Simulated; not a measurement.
```xyz
12
Lattice="4.8796 0.0000 0.0000 0.0000 4.9109 0.0000 0.0000 0.0000 7.3968" Properties=species:S:1:pos:R:3 pbc="T T T"
P     0.0000    1.2976    0.0000
P     2.4398    3.7530    0.0000
P     0.0000    3.6133    0.0000
P     2.4398    1.1578    0.0000
P     0.0000    3.7258    4.9318
P     2.4398    1.2704    4.9318
P     0.0000    1.1850    2.4650
P     2.4398    3.6405    2.4650
P     0.0000    1.1850    4.9318
P     2.4398    3.6405    4.9318
P     0.0000    3.7258    2.4650
P     2.4398    1.2704    2.4650
```

Space group Cmmm; a structure generated by program, which may or may not match a known phase.

The calculation used DFT PBE, scalar-relativistic, plane waves, PAW.

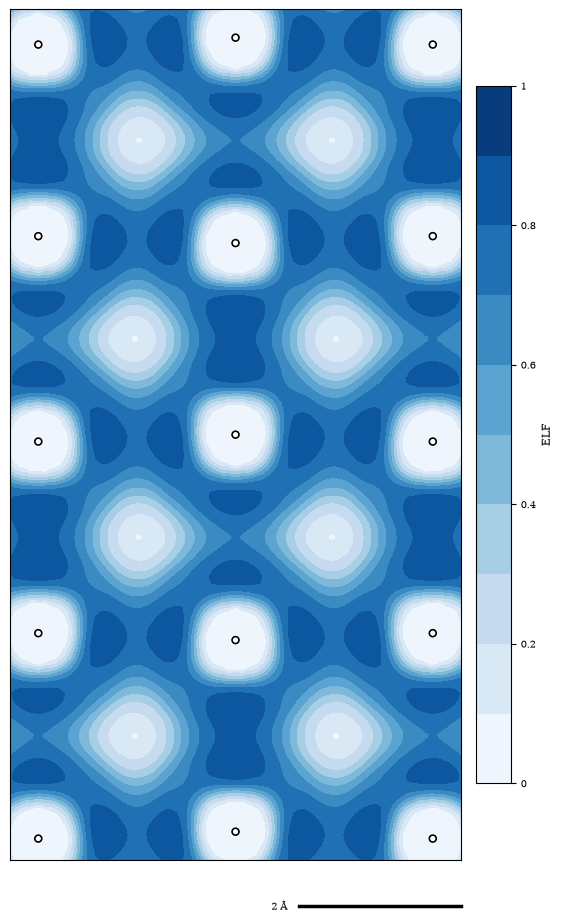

P. Electron localisation function on the (001) plane of the conventional cell. Circles mark the nuclei in the plane (P).

### What does the map show?

The section cuts through P sites.
P–P (2.37 Å): the ELF peaks at about 0.85 between the atoms.
P–P (2.44 Å): the ELF peaks at about 0.85 between the atoms.
P–P (2.54 Å): the ELF peaks at about 0.85 between the atoms.

### Does the calculation make it a metal, or give it a gap?

It is gapless in this calculation (a metal or semimetal).

The PBE cell relaxation behind this (6 atoms in its input) took 2.7 min of wall time on one thread of Intel Xeon at 2.5 GHz (Skylake/Cascade Lake), with a peak memory of 0.5 GiB. Launch command: `dft run input.yaml --threads 1 --pin off --max-ram 2560MiB --backend cpu --events-out ev --progress --plain --runs-dir out`. The host was shared, so the time is rough. The program was a development build.
